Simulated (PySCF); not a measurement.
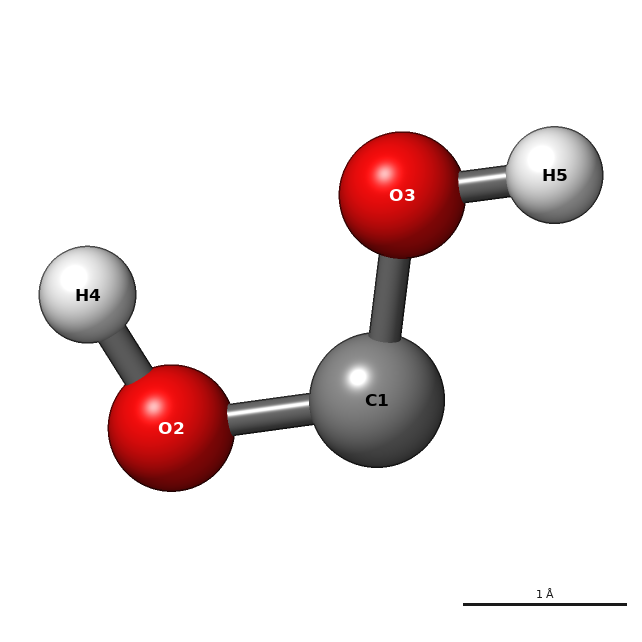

Orthographic view with a scale bar. The computed structure is the end point of a PBE0/def2-TZVP optimisation.

Write Cartesian coordinates in Å in the frame of the picture: x to the right, y up, z towards the viewer, origin at the mean of the atomic positions.

```xyz
5
CH2O2
C    0.36  -0.62  -0.12
O   -0.90  -0.79  -0.40
O    0.51   0.63   0.28
H   -1.42   0.02  -0.24
H    1.45   0.76   0.48
```

Timing: the calculation behind this (5 atoms in its input) took 24 s on 4 threads (processor not recorded).
